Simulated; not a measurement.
# A vacancy of N at several sites of random wurtzite alloy of AlN and GaN (72 atoms), part 3 of 3

Aim: make a vacancy of N at several sites of random wurtzite alloy of AlN and GaN (72 atoms), relax each, and compare their energies.

Kohn-Sham DFT, r2SCAN, PAW (set soft_2), plane waves.

The cell: 18 Ga, 36 N and 18 Al. Only the Γ point is sampled, in a cell whose shortest periodic width is 8 Å.

So far. Step 8 (Vacancy of N, site N72): The relaxation converged after 5 steps, 0.219 eV below its start, with a largest force component of 0.040 eV/Å.

## (9) Vacancy of N, site N70

The site has 4 bonded neighbours (AlGa3) at 1.93 Å on average. 

input.yaml

```yaml
crystal:
  lattice:
    - [9.4515, 0.0, 0.0]
    - [-4.72575, 8.18524, 0.0]
    - [0.0, 0.0, 10.167]
  atoms:
    [... atom lines 1 to 66 left out ...]
    - { symbol: Ga, position: [0.77756, 0.88733, 0.25016] }
    - { symbol: "N", position: [0.66368, 0.66106, 0.313] }
    - { symbol: Al, position: [0.66531, 0.66546, 0.50055], spin: 0.6 }
    - { symbol: Ga, position: [0.77804, 0.88828, 0.74807], spin: 0.6 }
    - { symbol: "N", position: [0.66351, 0.6617, 0.80685] }
magnetization:
  spin_polarized: true
kpoints:
  mp_grid: { grid: [1, 1, 1] }
hamiltonian:
  xc: r2scan
scf:
  occupations: { method: fermi_dirac, width: 0.025 }
  lower_state_search: "off"
output:
  forces: true
  eigenvalues: true
relax:
  f_tol: 0.05
  max_steps: 90
```

On the command line:

```bash
> dft run input.yaml --threads 4 --pin off --max-ram 8192MiB --backend cpu --events-out ev --progress --plain --runs-dir out
```

Numbers of over 12 decimals in the logs are rounded to 6 here.

Log:

```text
[...]
Crystal: 71 atoms, lattice volume = 786.548 Å³
Basis set: ecut = 500 eV, 19957 PW (Γ), exchange–correlation on 288×288×300 points (64 copies of the dense FFT grid, shifted against one another)
Bands: 304, of which v1, the nominal top of the filled ones, is band 232 counted from 1 (231 counted from 0)
Symmetry: 1 space group operations
[...]
k-points: 1
[...]
Starting moments: Σ|m| = 2.4 μB on 4 of 71 sites
[...]
SCF iter   1: F=-91446.170313 eV  HF=-91519.521033 eV  |F-HF|=7.34e1  |Δ(HF+E_count)|=         —  Δρ=6.58e-2 (↑6.04e-2 ↓6.58e-2)  dr2=1.20e2  dr2_τ=3.66e0  dr2_m=2.30e0  M=0.953 μB ∫|m|=1.097 μB  β_m=0.30  ethr=3.10e-3  ⟨swp⟩=6.0  Hψ=2405  notcnv=0  defer=10
[...]
SCF iter   3: F=-91493.750097 eV  HF=-91493.199321 eV  |F-HF|=5.51e-1  |Δ(HF+E_count)|=    4.64e0  Δρ=1.94e-2 (↑1.75e-2 ↓1.94e-2)  dr2=4.88e0  dr2_τ=2.07e-1  dr2_m=5.76e-1  M=1.000 μB ∫|m|=1.157 μB  β_m=0.30  ethr=3.10e-3  ⟨swp⟩=5.5  Hψ=1702  notcnv=0  defer=132  κ⁻¹=9.0e-3(r=2)
[...]
SCF iter   7: F=-91494.298877 eV  HF=-91494.285970 eV  |F-HF|=1.29e-2  |Δ(HF+E_count)|=   9.93e-3  Δρ=2.37e-3 (↑2.37e-3 ↓2.29e-3)  dr2=1.63e-3  dr2_τ=6.78e-5  dr2_m=3.87e-2  M=1.000 μB ∫|m|=1.169 μB  β_m=1.20  ethr=3.53e-6  ⟨swp⟩=2.0  Hψ=856  notcnv=0  defer=132
[...]
SCF iter  13: F=-91494.304716 eV  HF=-91494.304712 eV  |F-HF|=3.83e-6  |Δ(HF+E_count)|=   2.83e-6  Δρ=7.78e-6 (↑6.81e-6 ↓7.78e-6)  dr2=1.82e-6  dr2_τ=8.27e-9  dr2_m=4.53e-8  M=1.000 μB ∫|m|=1.212 μB  ethr=2.50e-9  ⟨swp⟩=2.0  Hψ=1911  notcnv=0
SCF 1 converged in 13 iterations: F = -91494.304716 eV  dr2 = 1.82e-6
[...]
relax step   1: F+E_penalty+E_count = -91494.30471617 eV  Δ(F+E_penalty+E_count) = +0.000e0 eV  max|allowed force component| = 9.698e-1 eV/Å  Δτ_max = 0.0000 Å  (13 SCF iters, dr2 threshold 6.25e-5 eV, accepted)
[...]
relax step   2: F+E_penalty+E_count = -91494.49488240 eV  Δ(F+E_penalty+E_count) = -1.902e-1 eV  max|allowed force component| = 3.068e-1 eV/Å  Δτ_max = 0.0972 Å  (8 SCF iters, dr2 threshold 5.88e-5 eV, accepted)
[...]
relax step   3: F+E_penalty+E_count = -91494.52874646 eV  Δ(F+E_penalty+E_count) = -3.386e-2 eV  max|allowed force component| = 1.754e-1 eV/Å  Δτ_max = 0.0337 Å  (8 SCF iters, dr2 threshold 5.88e-6 eV, accepted)
[...]
relax step   4: F+E_penalty+E_count = -91494.53625375 eV  Δ(F+E_penalty+E_count) = -7.507e-3 eV  max|allowed force component| = 9.327e-2 eV/Å  Δτ_max = 0.0150 Å  (8 SCF iters, dr2 threshold 3.08e-6 eV, accepted)
[...]
relax step   5: F+E_penalty+E_count = -91494.53831494 eV  Δ(F+E_penalty+E_count) = -2.061e-3 eV  max|allowed force component| = 2.016e-2 eV/Å  Δτ_max = 0.0137 Å  (9 SCF iters, accepted)
[...]
SCF iter   2: F=-91494.538315 eV  HF=-91494.538315 eV  |F-HF|=3.70e-8  |Δ(HF+E_count)|=   3.67e-8  Δρ=9.49e-7 (↑9.43e-7 ↓9.49e-7)  dr2=2.21e-8  dr2_τ=1.33e-10  dr2_m=1.76e-11  M=1.000 μB ∫|m|=1.225 μB  ethr=8.10e-12  ⟨swp⟩=3.0  Hψ=1186  notcnv=0
SCF 6 converged in 2 iterations: F = -91494.538315 eV  dr2 = 2.21e-8
SCF converged after 2 iterations
[...]
Magnetization: 1.0000 μB (232.0000 up, 231.0000 down)
Absolute magnetization: 1.2136 μB (∫|ρ↑−ρ↓|, with the PAW one-centre terms)
[...]
Per-site moments (μB) at R_I (Å): [(0.00231498, 0.798704), (0.00281635, 0.780815), (0.000473128, 0.776902), (0.044849, 0.776902), (0.021655, 0.807216), [...]
Free energy (F): -91494.538315 eV
[...]
Internal energy: -91494.538315 eV  (E = F + TS)
E sigma→0 (E₀):  -91494.538315 eV
Fermi energy:    11.328096 eV
[...]
Σ components = -91494.538315   (vs F -91494.538315, Δ=0.00e0)
--- Forces (eV/Å), atoms counted from 1 ---
  atom   1  Ga     0.00498589    -0.00083630     0.00883250
  atom   2  N     -0.00104967    -0.00371893    -0.00958207
  atom   3  Al     0.00355061     0.00095331     0.00742278
  atom   4  N      0.00955432    -0.00348550    -0.01109516
[...]
atom  71  N     -0.00186413     0.00215078    -0.00206907
  max |Σ_I F_I| component: 1.51e-3 eV/Å
--- Band table (eV) ---
[...]
--- Relaxed structure (5 steps of the walk, 5 accepted, 0 SCFs on fresh bases) ---
  F+E_penalty+E_count = -91494.53831494 eV   max|allowed force component| = 2.016e-2 eV/Å
  atoms:
    - { symbol: Ga, position: [0.00164893, 0.00198865, 0.000612378] }
    - { symbol: N, position: [0.114363, 0.229150, 0.060457] }
    - { symbol: Al, position: [0.114436, 0.226191, 0.246929] }
    - { symbol: N, position: [0.0087649, 0.00621914, 0.301128] }
[...]
- { symbol: N, position: [0.659170, 0.653237, 0.813006] }
```

Wall time 6.6 min (4 threads of Arm Neoverse V1, shared host); peak memory 3 GiB; 26 min of CPU time.

The relaxation converged after 5 steps, 0.234 eV below its start, with a largest force component of 0.020 eV/Å.

The surroundings of the place of the removed atom, after relaxation: 10 atoms, nearest first, with positions taken from that point. Atoms keep their numbers of the cell before the removal, where the removed atom was number 70.

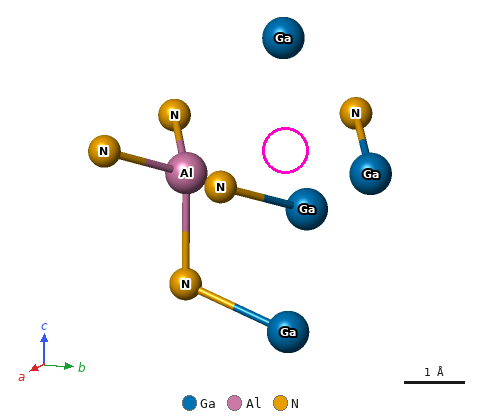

The atoms of the table, within 3.1 Å (arrows a, b, c point along x, y, z); some may hide others. A ring marks the centre wherever it is empty.

```
atom      x      y      z  distance (Å)  bonds
Ga53  -1.47   0.94  -0.63          1.85      3
 Ga5   1.46   0.96  -0.63          1.86      3
Al69  -0.01  -1.80  -0.54          1.88      3
Ga71   0.00  -0.04   1.92          1.93      3
 N68   0.00  -1.81  -2.44          3.04      4
 N62   1.54  -2.66   0.08          3.07      4
 N38  -1.58  -2.64   0.06          3.08      4
 N22   3.09   0.06   0.01          3.09      4
 N46  -3.11   0.02   0.00          3.11      4
Ga67   0.00   0.04  -3.11          3.11      4
```

The column of bonds counts only the pairs N-Al within 2.33 Å, N-Ga within 2.38 Å; other neighbours, such as metal atoms beside each other in a compound, aren't counted, and periodic images can show an atom twice.

The largest move is 0.12 Å, by Ga53.

## (10) The sites compared

All these cells hold the same atoms, so their energies can be compared with no chemical potential.

```
site  neighbours  mean distance (Å)  atoms within 6 Å  energy over the best site (eV)  before relaxation (eV)  gain on relaxing (eV)  moment (μB)
 N54         Ga4               1.94                90                            0.00                    0.00                   0.25          1.0
 N70       AlGa3               1.93                84                            0.34                    0.32                   0.23          1.0
 N60      Al2Ga2               1.93                87                            0.95                    0.91                   0.22          1.0
 N72      Al2Ga2               1.92                86                            0.97                    0.93                   0.22          1.0
 N28       Al3Ga               1.92                85                            1.60                    1.51                   0.16          1.0
```

Neighbours are those of the relaxed host within 2.33 Å (N-Al), 2.38 Å (N-Ga); other pairs aren't counted.

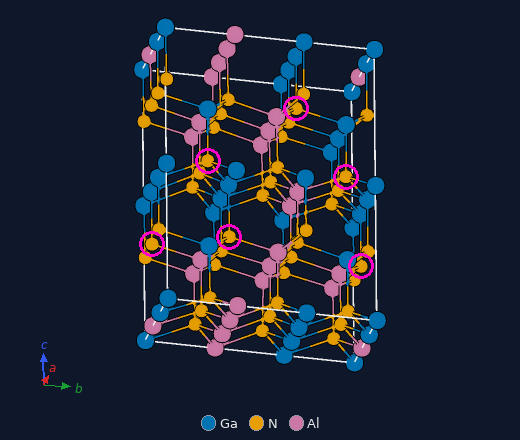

The relaxed cell with the tried sites ringed. Bonds to atoms that aren't drawn are left out. Some periodic images of atoms are drawn too.

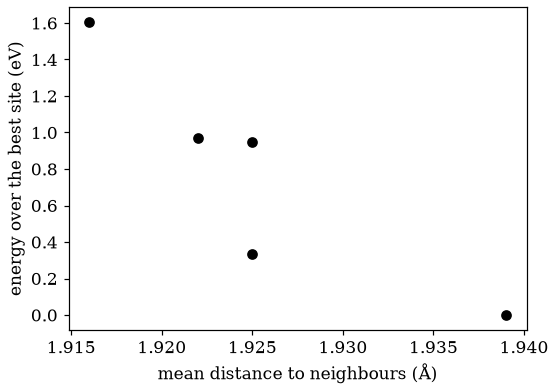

Site energy against the site's surroundings.

## (11) Findings

The cheapest site is N54 (4 neighbours, Ga4); the dearest, N28 (4 neighbours, Al3Ga), costs 1.6 eV more. The make-up of the first shell tracks the energy: each Ga neighbour changes it by about -0.54 eV, over 4 kinds of shell. Relaxation gains 0.16 to 0.25 eV and leaves the best site the same.

Caveats: Defects are neutral and interact with their images. The reference ran with fermi-dirac smearing of 0.05 eV, but 5 of the 5 defect cells with fermi-dirac smearing of 0.025 eV, spin polarised. In the spin-polarised runs the search for a state of lower energy was switched off. Only 5 of the 36 N sites were tried; unless symmetry makes the others alike to these, a cheaper one may exist. A local or semilocal functional tends to spread out the unpaired spin of such defects. The host structure and its lattice constant were typed by rule, without a check against the phase diagram.

The DFT runs together took 39 min of wall time.

[Logs are printed without paths, hosts, clocks, repeated set-up lines and the standing remarks that a program may print on its own settings, such as how far it seeks lower states.]

[Hosts, paths, dates, database ids (printed as entryN), source tags and the programs' standing remarks are cut or masked in the printed files.]
